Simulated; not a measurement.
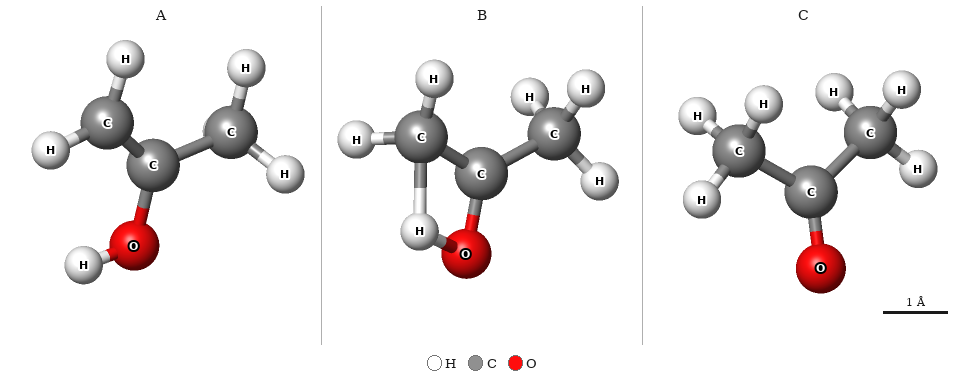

Three geometries of C₃H₆O: a saddle point and the two minima that it joins, in shuffled order. Style: ball-and-stick. Shown at a tilt. Sticks join atoms that are closer than about 1.2 times the sum of their covalent radii (a little more with hydrogen).

Stationary points at PBE0-D4/def2-TZVP, single-point energies with wB97X-V, SPW92 (LDA), BLYP-D4, CCSD(T) (def2-TZVPP where no basis is named). The energies are electronic, without zero-point or thermal terms, and both ends are the minima reached downhill from the saddle, with any fragments still in contact.

Q: Which frame is the transition state, what reaction does it lead through, and what barrier is to be expected?

A: Frame B is the saddle point. From C over the saddle to A, a bond forms: H–O (2.52 → 1.27 → 0.96 Å). A bond breaks: C–H (1.09 → 1.48 → 2.42 Å). The saddle has one imaginary mode, 2104i cm⁻¹. With wB97X-V the barrier is 68.8 kcal/mol from C and 56.1 kcal/mol from A, and A lies 12.6 kcal/mol above C.

```
      level  barrier from C (kcal/mol)  barrier from A (kcal/mol)  A less C (kcal/mol)
    wB97X-V                       68.8                       56.1                 12.6
SPW92 (LDA)                       53.9                       45.7                  8.2
    BLYP-D4                       63.3                       51.7                 11.6
    CCSD(T)                       68.9                       57.6                 11.3
```

Timing: 15 timed runs behind this (inputs of 10 atoms) needed 0.6 to 52 s of wall time each (median 3.3 s), on 4 threads (processor not recorded). Among them: BLYP-D4/def2-TZVPP (3 runs), 0.95 to 1 s each; wB97X-V/def2-TZVPP (3 runs), 3.3 to 3.4 s each; CCSD(T)/def2-TZVPP (3 runs), 35 to 37 s each; PBE0-D4/def2-TZVP vibrational analysis (3 runs), 51 to 52 s each. This isn't a like-for-like benchmark. The program was a development build.
